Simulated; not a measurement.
# Band structure of 1T-ZrS₂ monolayer in an electric field

1T-ZrS₂ monolayer, a = 3.685 Å in the plane. Calculated with the r²SCAN functional (a plane-wave cutoff of 500 eV and 18 × 18 × 1 k-points). The field stands at right angles to the layer. Each panel has its zero at its own valence-band top.

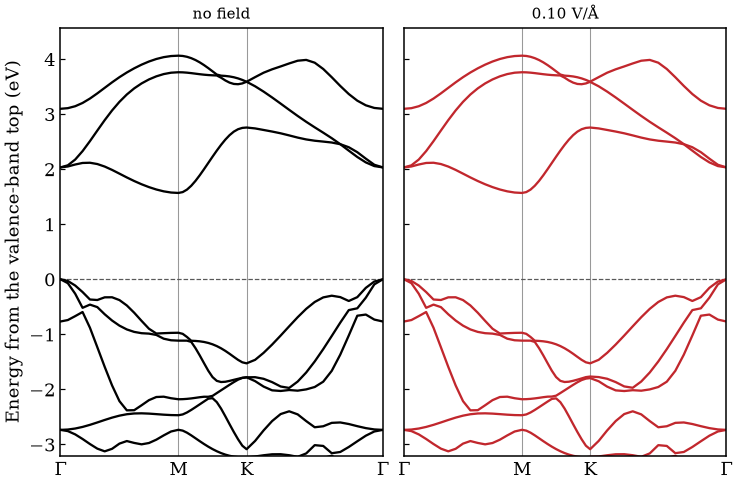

```
   field  gap on the path (eV)  smallest vertical gap (eV)  valence top  conduction bottom
no field                  1.57                        2.03            Γ                  M
0.10 V/Å                  1.57                        2.03            Γ                  M
```

The gap on this path changes by less than 0.01 eV.

Wall times of the underlying runs (r2SCAN-D4, ZrS2, 3 atoms, k-mesh 18×18×1, cutoff 500 eV), all on 4 threads of Arm Neoverse V2, shared host:

| run | wall time |
| --- | --- |
| SCF, bands and DOS | 20 s |
| SCF and bands (altered settings) | 17 s |
